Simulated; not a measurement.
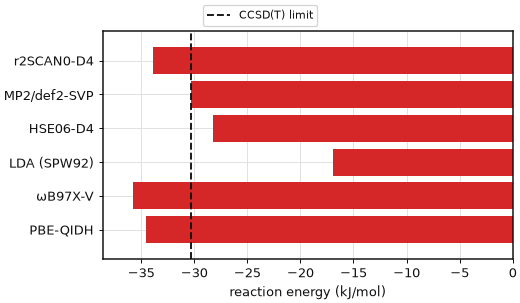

Electronic reaction energy of CH₆ClGaSi (ClC[SiH2][GaH2]) + H₂S (S) → CH₅ClSSi (S[SiH2]CCl) + GaH₃ ([GaH3]) (SMILES in brackets) at several levels (functionals in def2-TZVPP unless a basis is named), isolated molecules at PBE0-D4 triple-zeta geometries, minima by their frequencies, no zero-point or thermal terms. The line is frozen-core CCSD(T) at the basis limit (MP2 extrapolated from triple and quadruple zeta, plus CCSD(T) less MP2 in a smaller set). PBE-QIDH holds a correlation term that converges slowly with the basis, so part of the distance to the limit is basis error. No dispersion term is added to PBE-QIDH. The distance of MP2/def2-SVP to the limit includes basis error.

What do zero-point energy and temperature add?

Zero-point change −1.4 kJ/mol; at 298.15 K and 1 bar the CCSD(T) limit plus thermal terms gives an enthalpy of reaction of −32.6 and a free energy of −32.0 kJ/mol (harmonic PBE0-D4 modes, ideal gas).

What range do the values span, the line included?

From −35.8 kJ/mol (ωB97X-V) to −16.9 kJ/mol (LDA (SPW92)).

Note: no scalar relativity up to krypton; outer-core shells are correlated without core-valence functions, which makes the correlated values less sure; one conformer of each flexible molecule.
